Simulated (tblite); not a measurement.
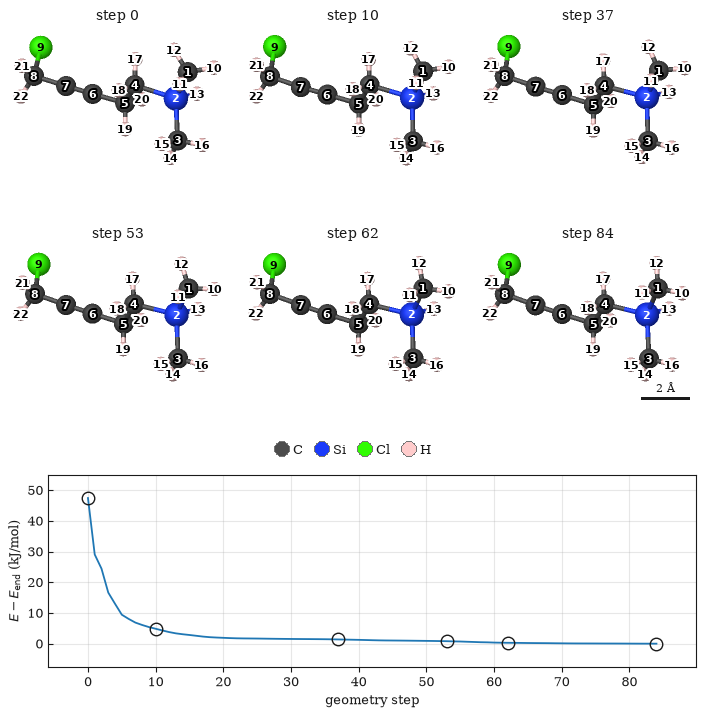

Frames of a relaxation of C$_{7}$H$_{13}$ClSi, marked on the history of the run. A ball-and-stick model, seen at a tilt.

Computed with tblite, GFN2-xTB geometry optimisation, gas phase. 

Q: What happens along the run?

A: H12 moves most after the best rigid fit: 0.56 Å. By element the largest moves are H 0.56 Å, C 0.13 Å, Si 0.10 Å, Cl 0.09 Å. Near-neighbour distances that change, for instance: Si2–C3 1.840 → 1.904 Å, Si2–C4 1.866 → 1.910 Å, C7–C8 1.479 → 1.439 Å, C3–H16 1.119 → 1.086 Å. Among the angles between lasting bonds that change: Cl9–C8–H21 113.1° → 106.4°, Si2–C4–C5 107.6° → 112.9°, H17–C4–H18 111.4° → 106.2°. Among other motions, groups turn about C1–Si2 by about 30°. After 84 geometry steps the energy has fallen by 47.4 kJ/mol. From step 0 to 10: H12 moves most (0.13 Å), energy −42.6 kJ/mol. From step 10 to 37: H12 moves most (0.14 Å), energy −3.48 kJ/mol. From step 37 to 53: H atoms move most (0.16 Å), energy −0.57 kJ/mol. From step 53 to 62: H11 moves most (0.16 Å), energy −0.52 kJ/mol. From step 62 to 84: H11 moves most (0.15 Å), energy −0.29 kJ/mol.

```tsv
step	E − E(0), kJ/mol
0	0.00
1	-18.39
2	-22.99
3	-30.79
4	-34.44
5	-37.99
6	-39.35
7	-40.56
8	-41.34
9	-42.01
10	-42.57
14	-44.36
18	-45.31
22	-45.68
26	-45.79
29	-45.87
33	-45.94
37	-46.05
41	-46.24
45	-46.40
49	-46.49
53	-46.62
57	-46.87
61	-47.11
65	-47.21
68	-47.27
72	-47.35
76	-47.37
80	-47.40
84	-47.43
```

Timing: the GFN2-xTB geometry optimisation behind this (22 atoms in its input) took 1.6 s (wall time) on one thread of Arm Neoverse N1, with a peak memory of 0.18 GiB. The host was shared with other jobs.
